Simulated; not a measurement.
# Ga₃₂Sb₂₈As₄: geometry relaxation (part 1 of 2)

- system: Ga₃₂Sb₂₈As₄ (64 atoms in the cell)
- method: DFT, PBEsol, PAW, plane waves

The structure was built on a prototype by a generator; it need not be a known phase.

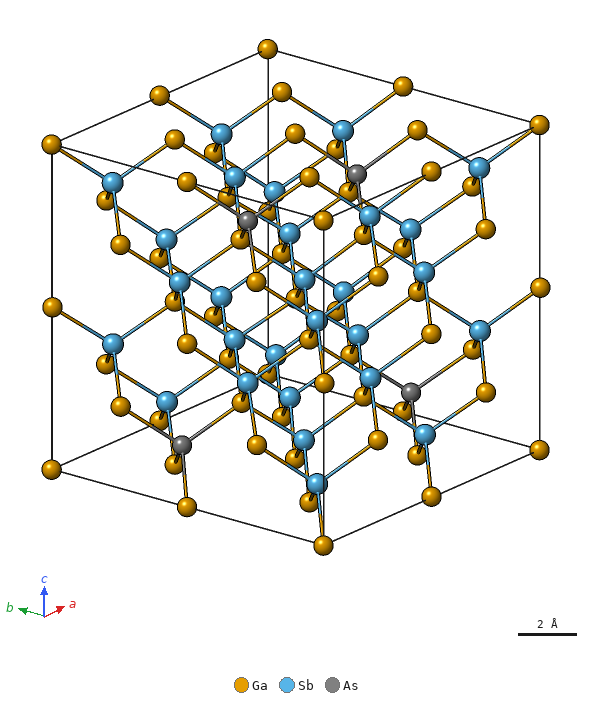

**Figure 1.** The structure as given in the input (ball-and-stick view of the cell of the calculation, seen at an oblique angle). An atom can appear more than once, as a periodic image.

### Summary

| quantity | value |
| --- | --- |
| outcome | converged |
| space group (tolerance 0.01 Å) | P1 (1) |
| electrons treated | 896 |
| free energy | −318469.6132 eV |
| Fermi energy | 7.792 eV |
| pressure | −0.03 GPa |
| largest force (length of the vector) at the end | 0.026 eV/Å |
| final cell | a = 12.111 Å, b = 12.111 Å, c = 12.111 Å, α = 90.00°, β = 90.00°, γ = 90.00° |
| hardware | 1 × NVIDIA H100 80GB HBM3, 4 threads of AMD EPYC, 45 GiB of memory available, shared host |
| wall time | 8.2 s (CPU time 12 s) |
| peak memory | 1.7 GiB |

### Notes

The k-point mesh is coarse for a cell of this size, so the results may not be converged.

### Input
```yaml
crystal:
  lattice:
    - [12.117973, 0.000000, 0.000000]
    - [0.000000, 12.117973, 0.000000]
    - [0.000000, 0.000000, 12.117973]
  atoms:
    - { symbol: Ga, position: [0.998748, 0.000473, 0.999092] }
    - { symbol: Ga, position: [0.001129, 0.999205, 0.498194] }
    - { symbol: Ga, position: [0.998558, 0.502088, 0.000523] }
    - { symbol: Ga, position: [0.001891, 0.504400, 0.501325] }
    - { symbol: Ga, position: [0.498402, 0.000135, 0.002932] }
    - { symbol: Ga, position: [0.500775, 0.002439, 0.502144] }
    - { symbol: Ga, position: [0.500278, 0.503323, 0.001247] }
    - { symbol: Ga, position: [0.498935, 0.499570, 0.495276] }
    - { symbol: Ga, position: [0.249508, 0.251078, 0.000148] }
    - { symbol: Ga, position: [0.248508, 0.251146, 0.501202] }
    - { symbol: Ga, position: [0.252689, 0.749214, 0.998934] }
    - { symbol: Ga, position: [0.251835, 0.748106, 0.500813] }
    - { symbol: Ga, position: [0.746214, 0.248699, 0.999250] }
    - { symbol: Ga, position: [0.750359, 0.249974, 0.500869] }
    - { symbol: Ga, position: [0.748842, 0.749419, 0.998908] }
    - { symbol: Ga, position: [0.751256, 0.750986, 0.500667] }
    - { symbol: Ga, position: [0.251079, 0.000557, 0.249311] }
    - { symbol: Ga, position: [0.253381, 0.001249, 0.752101] }
    - { symbol: Ga, position: [0.249866, 0.500230, 0.248203] }
    - { symbol: Ga, position: [0.246911, 0.502513, 0.750435] }
    - { symbol: Ga, position: [0.752521, 0.001830, 0.248412] }
    - { symbol: Ga, position: [0.751592, 0.001766, 0.751089] }
    - { symbol: Ga, position: [0.749458, 0.497889, 0.248414] }
    - { symbol: Ga, position: [0.748425, 0.503176, 0.748651] }
    - { symbol: Ga, position: [0.000775, 0.246698, 0.250308] }
    - { symbol: Ga, position: [0.000675, 0.248953, 0.751465] }
    - { symbol: Ga, position: [0.000391, 0.747640, 0.251633] }
    - { symbol: Ga, position: [0.999358, 0.747740, 0.749472] }
    - { symbol: Ga, position: [0.497392, 0.248597, 0.253252] }
    - { symbol: Ga, position: [0.500310, 0.250237, 0.749036] }
    - { symbol: Ga, position: [0.504960, 0.750358, 0.250477] }
    - { symbol: Ga, position: [0.500695, 0.751388, 0.747882] }
    - { symbol: Sb, position: [0.127187, 0.125416, 0.121598] }
    - { symbol: Sb, position: [0.125080, 0.124167, 0.624868] }
    - { symbol: Sb, position: [0.123044, 0.628010, 0.625999] }
    - { symbol: Sb, position: [0.625783, 0.125290, 0.126805] }
    - { symbol: Sb, position: [0.624280, 0.127132, 0.625800] }
    - { symbol: Sb, position: [0.625613, 0.622262, 0.125223] }
    - { symbol: Sb, position: [0.625426, 0.623048, 0.629490] }
    - { symbol: Sb, position: [0.376772, 0.372708, 0.125402] }
    - { symbol: Sb, position: [0.375155, 0.369418, 0.620787] }
    - { symbol: Sb, position: [0.377012, 0.876419, 0.125406] }
    - { symbol: Sb, position: [0.375042, 0.876786, 0.625475] }
    - { symbol: Sb, position: [0.873086, 0.374755, 0.627218] }
    - { symbol: Sb, position: [0.876123, 0.872317, 0.123859] }
    - { symbol: Sb, position: [0.876216, 0.877487, 0.624283] }
    - { symbol: Sb, position: [0.374553, 0.126026, 0.375293] }
    - { symbol: Sb, position: [0.372029, 0.126658, 0.873180] }
    - { symbol: Sb, position: [0.375589, 0.626781, 0.375574] }
    - { symbol: Sb, position: [0.374694, 0.625235, 0.875494] }
    - { symbol: Sb, position: [0.878934, 0.124199, 0.371834] }
    - { symbol: Sb, position: [0.876379, 0.124686, 0.873551] }
    - { symbol: Sb, position: [0.878308, 0.625041, 0.374238] }
    - { symbol: Sb, position: [0.874062, 0.624017, 0.871996] }
    - { symbol: Sb, position: [0.122825, 0.377584, 0.374955] }
    - { symbol: Sb, position: [0.124816, 0.874704, 0.377425] }
    - { symbol: Sb, position: [0.121419, 0.873369, 0.874855] }
    - { symbol: Sb, position: [0.627331, 0.372853, 0.374734] }
    - { symbol: Sb, position: [0.624434, 0.873329, 0.375975] }
    - { symbol: Sb, position: [0.626914, 0.874336, 0.875825] }
    - { symbol: As, position: [0.124103, 0.620223, 0.125935] }
    - { symbol: As, position: [0.872901, 0.372792, 0.125854] }
    - { symbol: As, position: [0.122594, 0.376444, 0.873382] }
    - { symbol: As, position: [0.623627, 0.373796, 0.870422] }
  symmetry: { detect: false }
kpoints:
  mp_grid: { grid: [1, 1, 1], shift: [0.25, 0.25, 0.25] }
hamiltonian:
  xc: pbesol
scf:
  occupations: { method: fermi_dirac, width: 0.01 }
relax:
  f_tol: 0.03
  max_steps: 80
  escape_saddle: false
  adjacent_minimum: "off"
  cell: { fix: [shape] }
output:
  forces: true
  eigenvalues: true
  populations: true
  write_density: true
  write_potential: true
  elf: true
  volumetric_format: npy
```

Command:
```bash
dft run in.yaml --threads 4 --pin off --max-ram 42750MiB --runs-dir r --events-out ev --progress --plain --backend cuda --devices 0, --max-vram 37GiB
```

### Output
```
Pseudopotentials: kind: paw
Functional definition: PBEsol
  exchange = pbesol_x
  correlation = pbesol_c
Crystal: 64 atoms, lattice volume = 1779.467 Å³
Basis set: ecut = 420 eV, 34889 PW (Γ), exchange–correlation on 162×162×162 points (8 copies of the dense FFT grid, shifted against one another)
Bands: 538, of which v1, the nominal top of the filled ones, is band 448 counted from 1 (447 counted from 0)
Symmetry: 1 space group operations
k-points: 1
Non-local potential: Ga, projectors of the file, l = 0: 2, l = 1: 2, l = 2: 3, l = 3: 1
Non-local potential: Sb, projectors of the file, l = 0: 2, l = 1: 2, l = 2: 2, l = 3: 2
Non-local potential: As, projectors of the file, l = 0: 2, l = 1: 2, l = 2: 3, l = 3: 1
PAW form: soft (Blöchl's): semilocal exchange-correlation on the pseudo side does not see the compensation charge
PAW frozen core: Ga, regenerated for the run's functional, and the local potential with it (the file was generated under x = pbe(κ = 0.804, μ = 0.2195149727645171), c = pbe(β = 0.06672455060314922))
PAW frozen core: Sb, regenerated for the run's functional, and the local potential with it (the file was generated under x = pbe(κ = 0.804, μ = 0.2195149727645171), c = pbe(β = 0.06672455060314922))
PAW frozen core: As, regenerated for the run's functional, and the local potential with it (the file was generated under x = pbe(κ = 0.804, μ = 0.2195149727645171), c = pbe(β = 0.06672455060314922))
PAW one-centre angular grid: Ga, 590 points (default); XC on 64 Gauss nodes
PAW one-centre angular grid: Sb, 590 points (default); XC on 64 Gauss nodes
PAW one-centre angular grid: As, 590 points (default); XC on 64 Gauss nodes
Initial density: superposition of atomic densities (neutral atoms: chi_scale 0, normalization atom), corrected by the library's trained network
Initial wavefunctions: pseudopotential atomic-orbital guess
Functional: x = pbesol(κ = 0.804, μ = 0.12345679012345678), c = pbesol(β = 0.046)
SCF iter   1: F=—  HF=-318468.325912 eV  |F-HF|=—  |Δ(HF+E_count)|=         —  Δρ=3.46e-3  dr2=2.77e-1  ethr=1.77e-3  ⟨swp⟩=6.0  Hψ=1949  notcnv=0  defer=30
preconditioner: auto → Resta (q_TF=auto, 2.433 Å⁻¹)  ε∞=3.4  [insulator: Δε(μ)=0.729 eV  Ē_g=13.682 eV  σ=0.010 eV  W_gap=1.00  n_scr=460 (ndim 8)  ℏωp=21.1 eV  f_vac=0.091  D(μ)=0.00/eV (n_scr^D=0)  ε∞_Penn≈3.4]
SCF iter   2: F=—  HF=-318468.208864 eV  |F-HF|=—  |Δ(HF+E_count)|=   1.17e-1  Δρ=1.95e-3  dr2=8.04e-2  ethr=3.10e-5  ⟨swp⟩=2.0  Hψ=888  notcnv=0  defer=85
SCF iter   3: F=—  HF=-318468.206682 eV  |F-HF|=—  |Δ(HF+E_count)|=   2.18e-3  Δρ=5.80e-4  dr2=2.26e-2  ethr=8.97e-6  ⟨swp⟩=3.0  Hψ=911  notcnv=0  defer=85
SCF iter   4: F=—  HF=-318468.207493 eV  |F-HF|=—  |Δ(HF+E_count)|=   8.11e-4  Δρ=2.57e-4  dr2=1.92e-3  ethr=2.52e-6  ⟨swp⟩=2.0  Hψ=906  notcnv=0  defer=85
SCF iter   5: F=—  HF=-318468.202171 eV  |F-HF|=—  |Δ(HF+E_count)|=   5.32e-3  Δρ=1.35e-4  dr2=7.86e-4  ethr=2.14e-7  ⟨swp⟩=2.0  Hψ=885  notcnv=0  defer=85
SCF iter   6: F=—  HF=-318468.202023 eV  |F-HF|=—  |Δ(HF+E_count)|=   1.48e-4  Δρ=4.81e-5  dr2=4.50e-5  ethr=8.77e-8  ⟨swp⟩=2.0  Hψ=901  notcnv=0  defer=85
SCF iter   7: F=—  HF=-318468.208115 eV  |F-HF|=—  |Δ(HF+E_count)|=   6.09e-3  Δρ=3.96e-5  dr2=1.77e-5  ethr=5.02e-9  ⟨swp⟩=2.0  Hψ=986  notcnv=0  defer=85
SCF iter   8: F=—  HF=-318468.208107 eV  |F-HF|=—  |Δ(HF+E_count)|=   7.36e-6  Δρ=9.70e-6  dr2=1.66e-6  ethr=1.97e-9  ⟨swp⟩=2.0  Hψ=901  notcnv=0  defer=85
SCF iter   9: F=—  HF=-318468.208108 eV  |F-HF|=—  |Δ(HF+E_count)|=   5.19e-7  Δρ=2.57e-6  dr2=1.33e-7  ethr=1.85e-10  ⟨swp⟩=2.0  Hψ=901  notcnv=0  defer=85
SCF iter  10: F=-318468.208108 eV  HF=-318468.208108 eV  |F-HF|=1.50e-8  |Δ(HF+E_count)|=   1.70e-7  Δρ=9.64e-7  dr2=2.09e-8  ethr=1.12e-11  ⟨swp⟩=18.0  Hψ=5329  notcnv=0
SCF 1 converged in 10 iterations: F = -318468.208108 eV  dr2 = 2.09e-8
  greatest PAW one-centre occupation: 0.999 electrons in one spin orbital (limit 2), on the As atom at site 61 (counted from 0), in its partial waves of l = 2
relax step   1: F+E_penalty+E_count = -318468.20810813 eV  Δ(F+E_penalty+E_count) = +0.000e0 eV  max|allowed force component| = 1.093e0 eV/Å  Δτ_max = 0.0000 Å  P = +0.193 GPa  Ω = 1779.467 Å³  fix = [alpha, beta, gamma, b/a, c/a]  reactions: b/a -0.020, c/a +0.006 GPa; alpha +0.705, beta +0.576, gamma +0.640 GPa/rad  (10 SCF iters, dr2 threshold 1.00e-7 eV, accepted)
Crystal: 64 atoms, lattice volume = 1778.812 Å³
Basis set: ecut = 420 eV, 34697 PW (Γ), exchange–correlation on 162×162×162 points (8 copies of the dense FFT grid, shifted against one another)
Initial density: handed on by an earlier stage of this run
Initial wavefunctions: those handed on with the density
iter 1 solved again at ethr=5.66e-5 eV; its pass at ethr=3.10e-3 eV (dr2=5.07e-1 eV) is discarded
SCF iter   1: F=—  HF=-318469.586739 eV  |F-HF|=—  |Δ(HF+E_count)|=         —  Δρ=8.34e-3  dr2=5.13e-1  ethr=5.66e-5  ⟨swp⟩=7.0  Hψ=2089  notcnv=0
preconditioner: auto → Resta (q_TF=auto, 2.434 Å⁻¹)  ε∞=3.4  [insulator: Δε(μ)=0.706 eV  Ē_g=13.729 eV  σ=0.010 eV  W_gap=1.00  n_scr=460 (ndim 8)  ℏωp=21.1 eV  f_vac=0.074  D(μ)=0.00/eV (n_scr^D=0)  ε∞_Penn≈3.4]
SCF iter   2: F=—  HF=-318469.501865 eV  |F-HF|=—  |Δ(HF+E_count)|=   8.49e-2  Δρ=4.19e-3  dr2=1.27e-1  ethr=5.66e-5  ⟨swp⟩=6.0  Hψ=952  notcnv=0  defer=1
SCF iter   3: F=—  HF=-318469.495127 eV  |F-HF|=—  |Δ(HF+E_count)|=   6.74e-3  Δρ=6.43e-4  dr2=1.07e-2  ethr=1.42e-5  ⟨swp⟩=6.0  Hψ=1164  notcnv=0  defer=1
SCF iter   4: F=—  HF=-318469.483708 eV  |F-HF|=—  |Δ(HF+E_count)|=   1.14e-2  Δρ=2.95e-4  dr2=1.47e-3  ethr=1.20e-6  ⟨swp⟩=2.0  Hψ=1061  notcnv=0  defer=85
SCF iter   5: F=—  HF=-318469.489834 eV  |F-HF|=—  |Δ(HF+E_count)|=   6.13e-3  Δρ=8.67e-5  dr2=1.92e-4  ethr=1.64e-7  ⟨swp⟩=2.0  Hψ=885  notcnv=0  defer=85
SCF iter   6: F=—  HF=-318469.489861 eV  |F-HF|=—  |Δ(HF+E_count)|=   2.67e-5  Δρ=3.23e-5  dr2=3.39e-5  ethr=2.15e-8  ⟨swp⟩=2.0  Hψ=901  notcnv=0  defer=85
SCF iter   7: F=—  HF=-318469.489875 eV  |F-HF|=—  |Δ(HF+E_count)|=   1.37e-5  Δρ=1.30e-5  dr2=6.61e-6  ethr=7.14e-10  ⟨swp⟩=15.0  Hψ=5623  notcnv=0
SCF 2 converged in 8 iterations: F = -318469.489877 eV  dr2 = 7.28e-7
  greatest PAW one-centre occupation: 0.999 electrons in one spin orbital (limit 2), on the As atom at site 62 (counted from 0), in its partial waves of l = 2
relax step   2: F+E_penalty+E_count = -318469.48987696 eV  Δ(F+E_penalty+E_count) = -1.282e0 eV  max|allowed force component| = 4.106e-1 eV/Å  Δτ_max = 0.1949 Å  P = -0.099 GPa  Ω = 1778.812 Å³  energy of the carried Pulay correction = +1.377e-4 eV  fix = [alpha, beta, gamma, b/a, c/a]  reactions: b/a -0.006, c/a +0.005 GPa; alpha +0.709, beta +0.789, gamma +0.720 GPa/rad  (8 SCF iters, dr2 thresh
Crystal: 64 atoms, lattice volume = 1776.187 Å³
iter 1 solved again at ethr=3.24e-6 eV; its pass at ethr=3.10e-3 eV (dr2=2.90e-2 eV) is discarded
SCF iter   1: F=—  HF=-318469.614076 eV  |F-HF|=—  |Δ(HF+E_count)|=         —  Δρ=1.88e-3  dr2=3.05e-2  ethr=3.24e-6  ⟨swp⟩=8.0  Hψ=2045  notcnv=0  defer=1
preconditioner: auto → Resta (q_TF=auto, 2.434 Å⁻¹)  ε∞=3.4  [insulator: Δε(μ)=0.703 eV  Ē_g=13.709 eV  σ=0.010 eV  W_gap=1.00  n_scr=460 (ndim 8)  ℏωp=21.1 eV  f_vac=0.073  D(μ)=0.00/eV (n_scr^D=0)  ε∞_Penn≈3.4]
SCF iter   2: F=—  HF=-318469.611869 eV  |F-HF|=—  |Δ(HF+E_count)|=   2.21e-3  Δρ=9.68e-4  dr2=7.74e-3  ethr=3.24e-6  ⟨swp⟩=3.0  Hψ=633  notcnv=0
SCF iter   3: F=—  HF=-318469.608125 eV  |F-HF|=—  |Δ(HF+E_count)|=   3.74e-3  Δρ=1.28e-4  dr2=5.15e-4  ethr=8.64e-7  ⟨swp⟩=2.0  Hψ=1076  notcnv=0
SCF iter   4: F=—  HF=-318469.613965 eV  |F-HF|=—  |Δ(HF+E_count)|=   5.84e-3  Δρ=5.72e-5  dr2=1.10e-4  ethr=5.75e-8  ⟨swp⟩=2.0  Hψ=986  notcnv=0
SCF iter   5: F=—  HF=-318469.613942 eV  |F-HF|=—  |Δ(HF+E_count)|=   2.32e-5  Δρ=1.84e-5  dr2=1.09e-5  ethr=1.23e-8  ⟨swp⟩=2.0  Hψ=826  notcnv=0
SCF iter   6: F=-318469.613944 eV  HF=-318469.613943 eV  |F-HF|=1.03e-7  |Δ(HF+E_count)|=   1.79e-6  Δρ=7.09e-6  dr2=1.38e-6  ethr=7.14e-10  ⟨swp⟩=13.0  Hψ=4843  notcnv=0
SCF 3 converged in 6 iterations: F = -318469.613944 eV  dr2 = 1.38e-6
relax step   3: F+E_penalty+E_count = -318469.61394357 eV  Δ(F+E_penalty+E_count) = -1.241e-1 eV  max|allowed force component| = 2.569e-2 eV/Å  Δτ_max = 0.0559 Å  P = -0.030 GPa  Ω = 1776.187 Å³  energy of the carried Pulay correction = +6.901e-4 eV  fix = [alpha, beta, gamma, b/a, c/a]  reactions: b/a +0.002, c/a +0.000 GPa; alpha +0.717, beta +0.715, gamma +0.714 GPa/rad  (6 SCF iters, dr2 thres
Initial wavefunctions: pseudopotential atomic-orbital guess (no wavefunctions were taken with the density)
iter 1 solved again at ethr=1.58e-7 eV; its pass at ethr=3.10e-3 eV (dr2=1.42e-3 eV) is discarded
SCF iter   1: F=—  HF=-318469.607914 eV  |F-HF|=—  |Δ(HF+E_count)|=         —  Δρ=7.47e-6  dr2=1.42e-6  ethr=1.58e-7  ⟨swp⟩=4.0  Hψ=3516  notcnv=0
preconditioner: auto → Resta (q_TF=auto, 2.434 Å⁻¹)  ε∞=3.4  [insulator: Δε(μ)=0.705 eV  Ē_g=13.708 eV  σ=0.010 eV  W_gap=1.00  n_scr=460 (ndim 8)  ℏωp=21.1 eV  f_vac=0.073  D(μ)=0.00/eV (n_scr^D=0)  ε∞_Penn≈3.4]
SCF iter   2: F=—  HF=-318469.613197 eV  |F-HF|=—  |Δ(HF+E_count)|=   5.28e-3  Δρ=4.67e-6  dr2=5.85e-7  ethr=1.58e-10  ⟨swp⟩=2.0  Hψ=986  notcnv=0
SCF iter   3: F=—  HF=-318469.613197 eV  |F-HF|=—  |Δ(HF+E_count)|=   2.75e-7  Δρ=2.63e-6  dr2=2.15e-7  ethr=6.53e-11  ⟨swp⟩=2.0  Hψ=796  notcnv=0
SCF iter   4: F=—  HF=-318469.613197 eV  |F-HF|=—  |Δ(HF+E_count)|=   1.50e-7  Δρ=5.98e-7  dr2=2.20e-8  ethr=2.40e-11  ⟨swp⟩=2.0  Hψ=824  notcnv=0
SCF iter   5: F=—  HF=-318469.613197 eV  |F-HF|=—  |Δ(HF+E_count)|=  9.31e-10  Δρ=2.83e-7  dr2=1.88e-9  ethr=2.45e-12  ⟨swp⟩=2.0  Hψ=986  notcnv=0
SCF iter   6: F=-318469.613197 eV  HF=-318469.613197 eV  |F-HF|=6.40e-10  |Δ(HF+E_count)|=   1.22e-9  Δρ=1.17e-7  dr2=5.26e-10  ethr=1.00e-12  ⟨swp⟩=8.0  Hψ=2747  notcnv=0
SCF 4 converged in 6 iterations: F = -318469.613197 eV  dr2 = 5.26e-10
relax step   4: F+E_penalty+E_count = -318469.61319721 eV  Δ(F+E_penalty+E_count) = +7.464e-4 eV  max|allowed force component| = 2.573e-2 eV/Å  Δτ_max = 0.0000 Å  P = -0.030 GPa  Ω = 1776.187 Å³  fix = [alpha, beta, gamma, b/a, c/a]  reactions: b/a +0.002, c/a +0.000 GPa; alpha +0.717, beta +0.715, gamma +0.714 GPa/rad  stress off target by 3.01e-2 GPa on what of the cell is left free  SCF on the
```

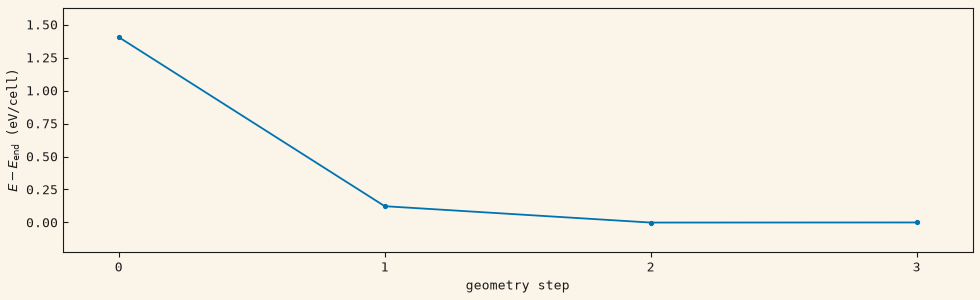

**Figure 2.** Progress of the relaxation, step by step (the first geometry is step 0 here and step 1 in the log).

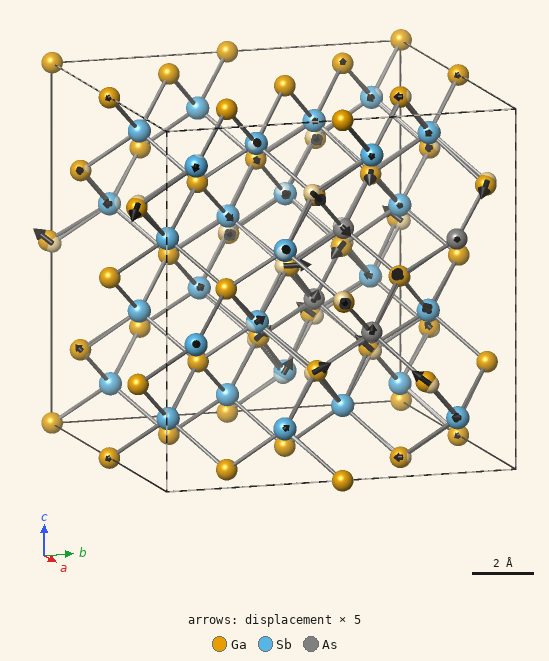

**Figure 3.** Start (faint) and end (solid) with the displacements as black arrows, magnified 5 times (ball-and-stick view of the cell of the calculation (origin shifted), seen slightly off an axis). The largest moves relative to the cell, 0.18 Å, are those of Ga13 and Ga25. By element the largest moves are Ga 0.18 Å, Sb 0.13 Å, As 0.10 Å. The volume changes by −0.2 %, with a = b = c 12.118 → 12.111 Å (−0.1 %). Distances before and after: Ga7–As64 2.685 → 2.487 Å, Ga11–As61 2.691 → 2.500 Å, Ga9–As63 2.652 → 2.484 Å, Ga25–As62 2.648 → 2.496 Å. Among the angles that change: Ga11–Sb57–Ga18 106.5° → 112.1°, Ga8–Sb41–Ga20 107.4° → 112.7°, Sb40–Ga7–Sb50 109.9° → 104.7°. The space group stays P1 (No. 1). The energy falls by 1.405 eV per cell of the calculation in 3 geometry steps. The largest force component goes from 1.1 to 0.026 eV/Å. The pressure goes from 0.19 to −0.03 GPa. (Atoms are counted from 1 in the order of the input.)
